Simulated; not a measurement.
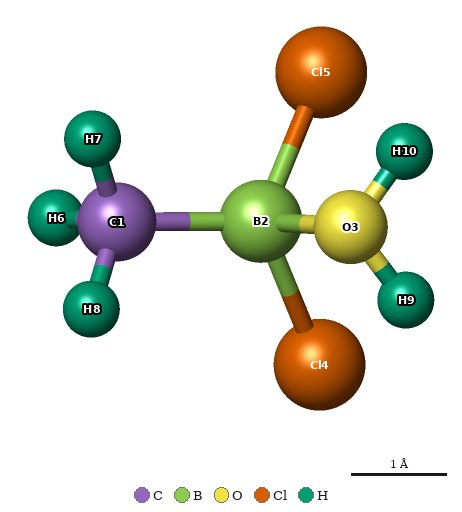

CH$_{5}$BCl$_{2}$O, before the relaxation. Style: ball-and-stick. Shown face on.

The start comes from PBE-D4/def2-SVP.

These are results of RKS PBE0-D4/def2-TZVP, not measurements.

Input
```yaml
crystal:
  periodic: [false, false, false]
  atoms:
    - {symbol: C, position_ang: [-1.159791, -0.608600, 0.138281]}
    - {symbol: B, position_ang: [0.050916, 0.260936, -0.385141]}
    - {symbol: O, position_ang: [1.337372, 0.105833, 0.718169]}
    - {symbol: Cl, position_ang: [0.882001, -0.328742, -1.936503]}
    - {symbol: Cl, position_ang: [-0.182985, 2.102797, -0.353344]}
    - {symbol: H, position_ang: [-2.014180, -0.521659, -0.563699]}
    - {symbol: H, position_ang: [-1.513072, -0.267555, 1.132824]}
    - {symbol: H, position_ang: [-0.896386, -1.683709, 0.207999]}
    - {symbol: H, position_ang: [2.068222, -0.164578, 0.111224]}
    - {symbol: H, position_ang: [1.511003, 1.054077, 0.933090]}
basis:
  gaussian: {orbitals: def2-TZVP}
hamiltonian: {xc: pbe0, dispersion: d4}
relax: {f_tol: 0.005, max_steps: 150}
```

Q: Where does the relaxation end?

A: The atom that moves furthest after the best rigid fit is H9 (0.066 Å). Largest moves by element: H 0.066 Å, Cl 0.046 Å, O 0.040 Å, B 0.020 Å, C 0.019 Å. Near-neighbour distances that change, for instance: B2–O3 1.702 → 1.679 Å, O3–H10 0.988 → 0.970 Å, B2–Cl4 1.856 → 1.839 Å, C1–H6 1.109 → 1.093 Å. Bond angles that change, for instance: B2–O3–H9 100.7° → 105.3°, H9–O3–H10 105.5° → 107.8°. After 6 geometry steps the energy has fallen by 4.44 kJ/mol. The largest force component goes from 0.68 to 0.0008 eV/Å. The run took roughly 90 core-seconds on a shared host.

Final geometry:

```xyz
10

C    -1.1437   -0.5996    0.1346
B     0.0467    0.2729   -0.4006
O     1.3163    0.1210    0.6882
Cl    0.8405   -0.3182   -1.9506
Cl   -0.2198    2.0925   -0.3784
H    -1.9923   -0.5260   -0.5498
H    -1.4829   -0.2607    1.1170
H    -0.8698   -1.6554    0.2070
H     2.0660   -0.2038    0.1647
H     1.5222    1.0261    0.9707
```

The end point in the same view:

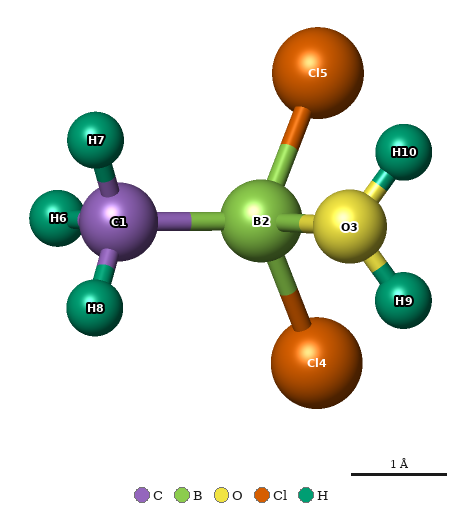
